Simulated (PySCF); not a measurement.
NMR shielding calculation, with input and output: C6H10FNSi

The run: NMR shielding calculation of C6H10FNSi, SMILES CC#C[C@@H]1C[Si@H](CF)N1. Method and program: GIAO PBE0/pcSseg-1 NMR shielding, non-relativistic, gas phase (PySCF 2.14.0).

The geometry comes from this level: GFN2-xTB. It belongs to a series of runs on one base structure; here: H on C replaced by propynyl. Figures and captions count atoms from 1; the log counts them from 0 in places.

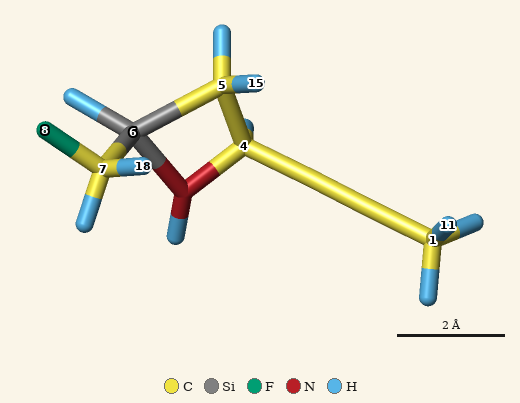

Figure 1. The input geometry (stick view, seen at a tilt; atoms are numbered from 1 in the order of the input).

The input
```
{"job": {"kind": "nmr", "xc": "PBE0", "basis": "pcSseg-1"}, "charge": 0, "multiplicity": 1}
C      3.753863     0.247748     0.765547
C      2.502273    -0.102594     0.129925
C      1.474656    -0.393992    -0.415795
C      0.205539    -0.723009    -1.029228
C     -0.624698     0.496343    -1.479376
Si    -2.094839    -0.246399    -0.512858
C     -2.868499     0.661665     0.982854
F     -4.144793     1.081547     0.662209
N     -0.770452    -1.242325    -0.066938
H      4.584869     0.056634     0.087239
H      3.752984     1.303605     1.035321
H      3.891482    -0.346858     1.668326
H      0.373204    -1.425344    -1.857013
H     -0.721262     0.576811    -2.556127
H     -0.213736     1.426577    -1.097953
H     -3.188390    -0.777153    -1.336608
H     -2.971951     0.004253     1.848277
H     -2.319792     1.553991     1.290521
H     -0.630262    -2.142250     0.361785
```

The first line tells a small driver script what to run in PySCF; the rest is the geometry in Å.

Machine: 1 CPU thread, shared host.

Launched with:
```bash
OMP_NUM_THREADS=1 python <driver script> task.json out
```

Output
```
coarse grid: 16488 points
cycle   1  E = -677.9043319916  dE =  1.203e+00  |g| = 6.520e-01  |ddm| = 4.375e+00
cycle   2  E = -677.8633142881  dE =  4.102e-02  |g| = 8.220e-01  |ddm| = 1.389e+00
cycle   3  E = -677.9918620230  dE = -1.285e-01  |g| = 1.056e-01  |ddm| = 7.877e-01
cycle   4  E = -677.9936753611  dE = -1.813e-03  |g| = 5.407e-02  |ddm| = 1.365e-01
cycle   5  E = -677.9942598308  dE = -5.845e-04  |g| = 2.359e-02  |ddm| = 5.451e-02
cycle   6  E = -677.9943863226  dE = -1.265e-04  |g| = 4.784e-03  |ddm| = 2.149e-02
cycle   7  E = -677.9943913067  dE = -4.984e-06  |g| = 1.309e-03  |ddm| = 5.801e-03
final grid: 155496 points
cycle   8  E = -678.0536000405  dE = -4.283e-05  |g| = 8.410e-03  |ddm| = 5.319e-02
cycle   9  E = -678.0535919179  dE =  8.123e-06  |g| = 1.045e-02  |ddm| = 1.844e-02
cycle  10  E = -678.0536170609  dE = -2.514e-05  |g| = 1.704e-03  |ddm| = 1.034e-02
cycle  11  E = -678.0536176512  dE = -5.903e-07  |g| = 5.656e-04  |ddm| = 1.710e-03
cycle  12  E = -678.0536177223  dE = -7.111e-08  |g| = 1.834e-04  |ddm| = 5.423e-04
cycle  13  E = -678.0536177288  dE = -6.524e-09  |g| = 3.362e-05  |ddm| = 1.652e-04
cycle  14  E = -678.0536177290  dE = -1.876e-10  |g| = 1.326e-05  |ddm| = 5.048e-05
```

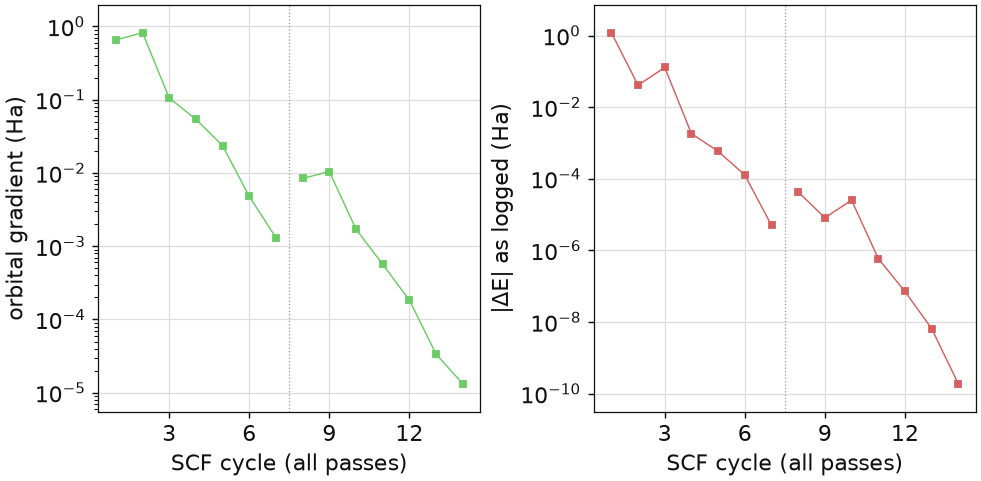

Figure 2. Convergence of the self-consistent field: orbital gradient and size of the energy change against the SCF cycle. The dotted line marks the change from a coarse to the final integration grid. The first 7 cycles use a coarse grid, the final grid takes over at cycle 8, and the field converges after 14 cycles in all.

```
converged SCF energy = -678.0536177290

GIAO shielding tensors (ppm)
atom      isotropic    diamagn.    paramagn.     s11        s22        s33       span
  0 C      182.062     253.588     -71.525    174.995    175.168    196.024     21.029
  1 C      100.272     268.136    -167.864     27.497     30.515    242.805    215.308
  2 C       95.822     259.835    -164.013      0.181      5.282    282.004    281.823
  3 C      139.651     251.866    -112.215    122.602    134.898    161.452     38.850
  4 C      161.662     254.480     -92.818    136.698    154.599    193.690     56.992
  5 Si     349.430     880.694    -531.264    317.401    345.625    385.265     67.864
  6 C      106.036     252.267    -146.230     63.070     79.902    175.137    112.067
  7 F      479.020     467.191      11.829    438.089    483.602    515.369     77.280
  8 N      214.611     326.227    -111.616    167.657    220.107    256.068     88.410
  9 H       29.709      26.255       3.454     24.446     27.826     36.854     12.408
 10 H       29.698      30.544      -0.846     24.410     28.315     36.369     11.959
 11 H       29.705      29.292       0.413     24.515     28.081     36.520     12.005
 12 H       27.181      30.550      -3.370     22.907     26.707     31.927      9.020
 13 H       29.733      30.888      -1.155     26.670     27.089     35.440      8.771
 14 H       29.971      32.681      -2.709     26.757     29.176     33.981      7.223
 15 H       26.000      28.491      -2.491     22.787     24.621     30.593      7.805
 16 H       26.910      30.231      -3.321     23.065     27.134     30.529      7.464
 17 H       26.702      31.705      -5.004     22.729     26.528     30.848      8.119
 18 H       31.116      34.610      -3.494     23.623     28.094     41.631     18.008
```

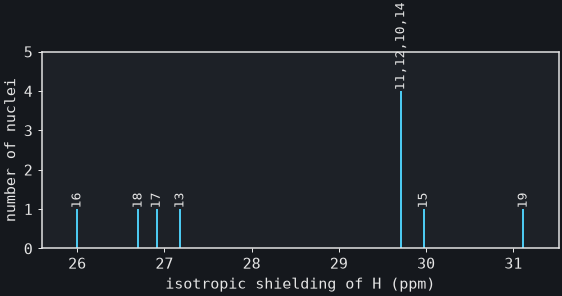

Figure 3. Isotropic shieldings of the hydrogen nuclei in this fixed geometry, labelled by atom number; shielding grows to the right, so chemical shift grows to the left. The least shielded is H16 (26.0 ppm), the most shielded H19 (31.1 ppm).

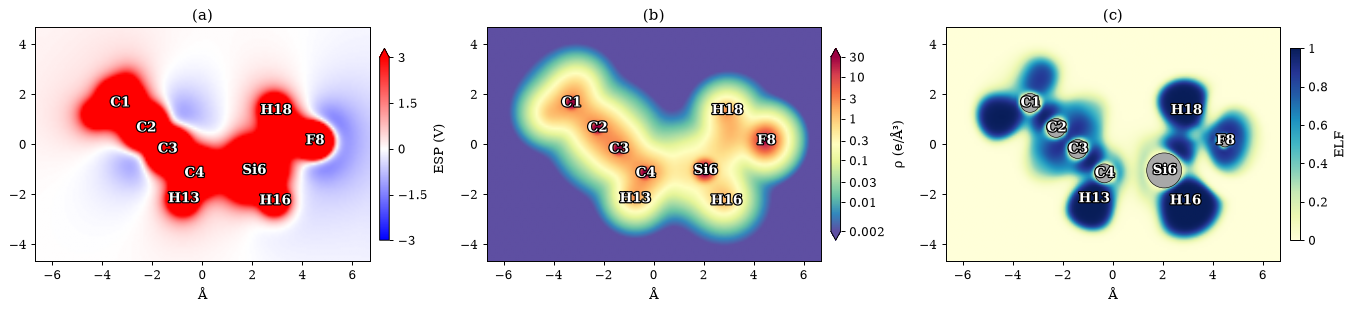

Figure 4. (a) molecular electrostatic potential; (b) electron density; (c) electron localisation function on the plane of atoms C3, C4 and H13. Grey discs, where drawn, cover atomic cores. The plane passes through C, Si, F and H nuclei. C–C (1.20 Å): ρ at the midpoint is about 2.7 e/Å³; the ELF peaks at about 0.85 between the atoms; a multiple bond by its length, whose ELF region spreads away from the axis.

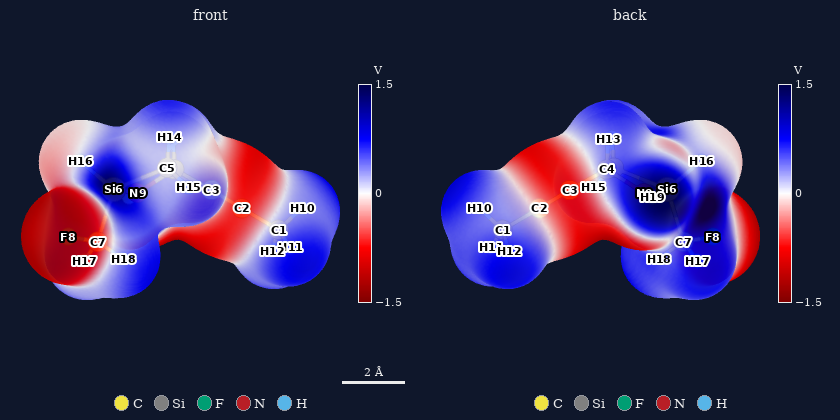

Figure 5. The molecular electrostatic potential painted on the density surface at 0.002 e/bohr³, seen at a tilt and from behind; red is negative and blue positive. A positive charge is drawn to the negative regions and a negative charge to the positive ones.

Key numbers

```json
{"quantity": "outcome", "value": "converged"}
{"quantity": "total energy", "value": "−678.053618 hartree"}
{"quantity": "HOMO", "value": "−6.86 eV"}
{"quantity": "LUMO", "value": "0.13 eV"}
{"quantity": "dipole moment", "value": "2.41 D"}
{"quantity": "isotropic shielding, C", "value": "95.8 to 182.1 ppm"}
{"quantity": "isotropic shielding, Si", "value": "349.4 ppm"}
{"quantity": "isotropic shielding, F", "value": "479.0 ppm"}
{"quantity": "isotropic shielding, N", "value": "214.6 ppm"}
{"quantity": "isotropic shielding, H", "value": "26.0 to 31.1 ppm"}
{"quantity": "wall time", "value": "3.7 min (CPU time 2.1 min; the host was busy)"}
{"quantity": "peak memory", "value": "0.92 GiB"}
```

Hardware: one thread of Intel Xeon at 2.5 GHz. The machine was shared with other jobs.
